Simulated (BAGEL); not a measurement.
# doublet [BNH4]+: levels of theory compared

We compute a comparison of 4 runs (UHF/STO-3G, ROHF/6-31G*, UHF/6-31G*, UHF/def2-TZVPP) of doublet [BNH4]+. 

Program for the calculation: BAGEL 1.2.2.

## 1. Starting point

[BNH4]+: 6 atoms, total charge +1, spin state doublet. As SMILES of the parent species, `[H]B([H])N`. The coordinates come from a GFN2-xTB relaxation. This is one conformer, not always the lowest. That shape belongs to the parent species and isn't relaxed for this state.

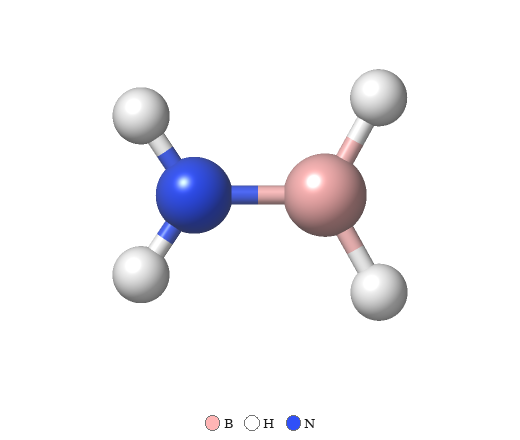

Viewed from a chosen angle; boron pink, hydrogen white, nitrogen blue.

## 2. A single-point energy at UHF/STO-3G (density fitting with qzvpp-jkfit) (run 1)

The input, hf.json:

```json
{ "bagel" : [

{
  "title" : "molecule",
  "basis" : "sto-3g",
  "df_basis" : "qzvpp-jkfit",
  "angstrom" : true,
  "geometry" : [
    { "atom" : "B", "xyz" : [       0.341950,       0.595150,       0.003650 ] },
    { "atom" : "H", "xyz" : [       1.330110,       0.674300,       0.627440 ] },
    { "atom" : "H", "xyz" : [      -0.078600,       1.496820,      -0.614110 ] },
    { "atom" : "N", "xyz" : [      -0.345390,      -0.598720,      -0.003870 ] },
    { "atom" : "H", "xyz" : [      -1.199300,      -0.750580,      -0.515060 ] },
    { "atom" : "H", "xyz" : [      -0.048780,      -1.416960,       0.501960 ] }
  ]
},

{
  "title" : "uhf",
  "charge" : 1,
  "nopen" : 1
},

{
  "title" : "print",
  "file" : "orbitals.molden",
  "orbitals" : true
}

]}
```

Launch:

```console
$ BAGEL_NUM_THREADS=1 BAGEL hf.json > hf.out
```

What it wrote:

```text
* using 1 threads per process

  ===============================================================
  ===============================================================

  *** Geometry ***

  { "atom" : "B", "xyz" : [      0.646192,      1.124671,      0.006898 ] },
  { "atom" : "H", "xyz" : [      2.513544,      1.274242,      1.185690 ] },
  { "atom" : "H", "xyz" : [     -0.148532,      2.828580,     -1.160500 ] },
  { "atom" : "N", "xyz" : [     -0.652693,     -1.131417,     -0.007313 ] },
  { "atom" : "H", "xyz" : [     -2.266349,     -1.418391,     -0.973322 ] },
  { "atom" : "H", "xyz" : [     -0.092181,     -2.677666,      0.948567 ] },

  Number of auxiliary basis functions:      224

  Since a DF basis is specified, we compute 2- and 3-index integrals:
    o Being stored without compression. Storage requirement is 0.000 GB

  Number of basis functions:       14
  Number of electrons      :       16

    * METHOD: MOLECULE                             0.03

  *** Open-shell HF ***

  === Nuclear Repulsion ===
    32.5354765644

      * DIIS with orbital gradients will be used.

  === UHF iteration (sto-3g) ===
      0        -80.08922433          0.05872380           0.00
      1        -80.15824058          0.01277766           0.00
      2        -80.16227551          0.00323170           0.00
      3        -80.16285887          0.00114107           0.00
      4        -80.16301130          0.00019971           0.00
      5        -80.16303721          0.00002117           0.00
      6        -80.16304074          0.00000775           0.00
      7        -80.16304146          0.00000458           0.00
      8        -80.16304163          0.00000137           0.00
      9        -80.16304162          0.00000086           0.00
     10        -80.16304164          0.00000013           0.00
     11        -80.16304164          0.00000002           0.00
     12        -80.16304164          0.00000001           0.00
     13        -80.16304164          0.00000000           0.00
    * SCF iteration converged.

    * S^2 (UHF) is 0.7579

    * Permanent dipole moment:
           (    0.557651,     0.967412,     0.005608) a.u.

    * METHOD: UHF                                  0.06

    * METHOD: PRINT                                0.00

  ===============================================================
```

It took 0.24 s on 1 thread of Arm Neoverse V2, shared host.

## 3. The energy at ROHF/6-31G(d) (density fitting with qzvpp-jkfit, spherical functions) (run 2)

The input, input.json:

```json
{ "bagel" : [

{
  "title" : "molecule",
  "basis" : "6-31gs.json",
  "df_basis" : "qzvpp-jkfit",
  "angstrom" : "true",
  "geometry" : [
    { "atom" : "B", "xyz" : [    0.341950,    0.595150,    0.003650 ] },
    { "atom" : "H", "xyz" : [    1.330110,    0.674300,    0.627440 ] },
    { "atom" : "H", "xyz" : [   -0.078600,    1.496820,   -0.614110 ] },
    { "atom" : "N", "xyz" : [   -0.345390,   -0.598720,   -0.003870 ] },
    { "atom" : "H", "xyz" : [   -1.199300,   -0.750580,   -0.515060 ] },
    { "atom" : "H", "xyz" : [   -0.048780,   -1.416960,    0.501960 ] }
  ]
},
{
  "title" : "rohf",
  "charge" : 1,
  "nopen" : 1
},
{
  "title" : "print",
  "file" : "orbitals.molden",
  "orbitals" : "true"
}

]}
```

The basis set 6-31G* is read from a file made from the Basis Set Exchange's data (not shown).

Launch:

```console
$ BAGEL_NUM_THREADS=1 BAGEL input.json > input.out
```

What it wrote:

```text
* using 1 threads per process

  ===============================================================
  ===============================================================

  *** Geometry ***

  { "atom" : "B", "xyz" : [      0.646192,      1.124671,      0.006898 ] },
  { "atom" : "H", "xyz" : [      2.513544,      1.274242,      1.185690 ] },
  { "atom" : "H", "xyz" : [     -0.148532,      2.828580,     -1.160500 ] },
  { "atom" : "N", "xyz" : [     -0.652693,     -1.131417,     -0.007313 ] },
  { "atom" : "H", "xyz" : [     -2.266349,     -1.418391,     -0.973322 ] },
  { "atom" : "H", "xyz" : [     -0.092181,     -2.677666,      0.948567 ] },

  Number of auxiliary basis functions:      224

  Since a DF basis is specified, we compute 2- and 3-index integrals:
    o Being stored without compression. Storage requirement is 0.002 GB

  Number of basis functions:       36
  Number of electrons      :       16

    * METHOD: MOLECULE                             0.03

  *** Open-shell HF ***

  === Nuclear Repulsion ===
    32.5354765644

      * DIIS with orbital gradients will be used.

  === ROHF iteration (6-31gs.json) ===
      0        -80.92914356          0.07154937           0.01
      1        -81.01576036          0.04296847           0.01
      2        -81.04037305          0.02679957           0.01
      3        -81.05605234          0.00279937           0.01
      4        -81.05659925          0.00094700           0.01
      5        -81.05671921          0.00019642           0.01
      6        -81.05673900          0.00006631           0.01
      7        -81.05674123          0.00003681           0.01
      8        -81.05674150          0.00002667           0.01
      9        -81.05674163          0.00002606           0.01
[... 36 lines of this table left out ...]
     46        -81.05674591          0.00000004           0.01
     47        -81.05674590          0.00000002           0.01
     48        -81.05674589          0.00000002           0.01
     49        -81.05674589          0.00000001           0.01
    * SCF iteration converged.

    * S^2 (ROHF) is 0.7500

    * Permanent dipole moment:
           (   -0.378593,    -0.568528,    -0.037649) a.u.

    * METHOD: ROHF                                 0.31

    * METHOD: PRINT                                0.00

  ===============================================================
```

Run time: 0.5 s. Hardware: 1 thread of Arm Neoverse V2, shared host.

Run 3 isn't shown in full; the table further down has it.

## 4. The energy at UHF/def2-TZVPP (density fitting with qzvpp-jkfit) (run 4)

The input, input.json:

```json
{ "bagel": [

{
  "title": "molecule",
  "basis": "tzvpp",
  "df_basis": "qzvpp-jkfit",
  "angstrom": true,
  "geometry": [
    { "atom": "B", "xyz": [       0.341950,       0.595150,       0.003650 ] },
    { "atom": "H", "xyz": [       1.330110,       0.674300,       0.627440 ] },
    { "atom": "H", "xyz": [      -0.078600,       1.496820,      -0.614110 ] },
    { "atom": "N", "xyz": [      -0.345390,      -0.598720,      -0.003870 ] },
    { "atom": "H", "xyz": [      -1.199300,      -0.750580,      -0.515060 ] },
    { "atom": "H", "xyz": [      -0.048780,      -1.416960,       0.501960 ] }
  ]
},

{ "title": "uhf", "charge": 1, "nopen": 1 },

{ "title": "print", "file": "orbitals.molden", "orbitals": true }

]}
```

Launch:

```console
$ BAGEL_NUM_THREADS=1 BAGEL input.json > input.out
```

What it wrote:

```text
* using 1 threads per process

  ===============================================================
  ===============================================================

  *** Geometry ***

  { "atom" : "B", "xyz" : [      0.646192,      1.124671,      0.006898 ] },
  { "atom" : "H", "xyz" : [      2.513544,      1.274242,      1.185690 ] },
  { "atom" : "H", "xyz" : [     -0.148532,      2.828580,     -1.160500 ] },
  { "atom" : "N", "xyz" : [     -0.652693,     -1.131417,     -0.007313 ] },
  { "atom" : "H", "xyz" : [     -2.266349,     -1.418391,     -0.973322 ] },
  { "atom" : "H", "xyz" : [     -0.092181,     -2.677666,      0.948567 ] },

  Number of auxiliary basis functions:      224

  Since a DF basis is specified, we compute 2- and 3-index integrals:
    o Being stored without compression. Storage requirement is 0.025 GB

  Number of basis functions:      118
  Number of electrons      :       16

    * METHOD: MOLECULE                             0.08

  *** Open-shell HF ***

  === Nuclear Repulsion ===
    32.5354765644

      * DIIS with orbital gradients will be used.

  === UHF iteration (tzvpp) ===
      0        -80.94858269          0.04055546           0.03
      1        -81.05308691          0.02654575           0.04
      2        -81.08554633          0.01695733           0.04
      3        -81.10606664          0.00157741           0.04
      4        -81.10719728          0.00060429           0.04
      5        -81.10742453          0.00025886           0.04
      6        -81.10746823          0.00005739           0.04
      7        -81.10747006          0.00001777           0.04
      8        -81.10747044          0.00000430           0.04
      9        -81.10747055          0.00000332           0.04
     10        -81.10747063          0.00000267           0.04
     11        -81.10747073          0.00000205           0.04
     12        -81.10747081          0.00000071           0.04
     13        -81.10747080          0.00000037           0.04
     14        -81.10747080          0.00000025           0.04
     15        -81.10747080          0.00000019           0.04
     16        -81.10747081          0.00000012           0.04
     17        -81.10747081          0.00000010           0.04
     18        -81.10747081          0.00000008           0.04
     19        -81.10747081          0.00000005           0.04
     20        -81.10747081          0.00000004           0.04
     21        -81.10747081          0.00000002           0.04
     22        -81.10747081          0.00000001           0.04
     23        -81.10747081          0.00000001           0.04
    * SCF iteration converged.

    * S^2 (UHF) is 0.7795

    * Permanent dipole moment:
           (   -0.350421,    -0.602125,    -0.006023) a.u.

    * METHOD: UHF                                  0.98

    * METHOD: PRINT                                0.02

  ===============================================================
```

Run time: 1.2 s. Hardware: 1 thread of Arm Neoverse V2, shared host.

## 5. All runs side by side

```csv
run,level,energy (Eh),⟨S²⟩,wall time
1,UHF/STO-3G (density fitting with qzvpp-jkfit),-80.163042,0.758,0.24 s
2,"ROHF/6-31G* (density fitting with qzvpp-jkfit, spherical functions)",-81.056746,0.750,0.5 s
3,"UHF/6-31G* (density fitting with qzvpp-jkfit, spherical functions)",-81.065455,0.776,0.38 s
4,UHF/def2-TZVPP (density fitting with qzvpp-jkfit),-81.107471,0.779,1.2 s
```

## 6. Results

| quantity | value |
| --- | --- |
| run 4: total energy | -81.10747 Eh |
| run 4: ⟨S²⟩ | 0.779 |

What this shows: In run 1 the basis is minimal, so dipoles, gaps and forces are rough. All runs together took 2.4 s, the longest 1.2 s.
